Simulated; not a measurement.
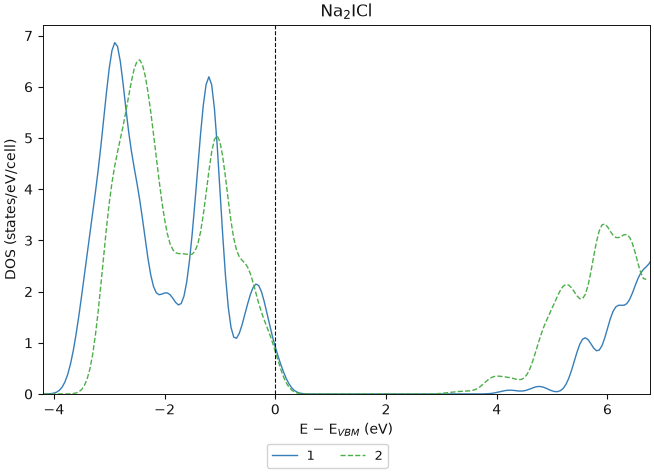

Total densities of states of Na$_{2}$ICl, space group R-3m, 4 atoms in the cell, by two methods on the same cell. The curves are built from the levels of the k mesh with Gaussians 0.4 eV wide, which also blur the band edges. Each is counted from its own valence-band top.

**Which curve is which? The methods: HSE06, PBE.**

1 is HSE06; 2 is PBE. HSE06 gives a gap of 4.23 eV and PBE gives a gap of 3.20 eV.

The meshes differ, so part of the difference in shape comes from the coarser one.

Settings. HSE06: DFT, HSE06, plane waves, PAW, no spin polarisation, 4×4×4 k mesh, 420 eV cutoff. PBE: DFT, PBE, plane waves, PAW, no spin polarisation, 6×6×6 k mesh, 420 eV cutoff.

Spin-orbit coupling is left out, which matters for I.

Time and hardware: of two timed runs behind this (inputs of 4 atoms), the shorter took 1.8 s of wall time and the longer 18 s, on 4 threads of Arm Neoverse V2. The hosts were shared, and the program was a development build.
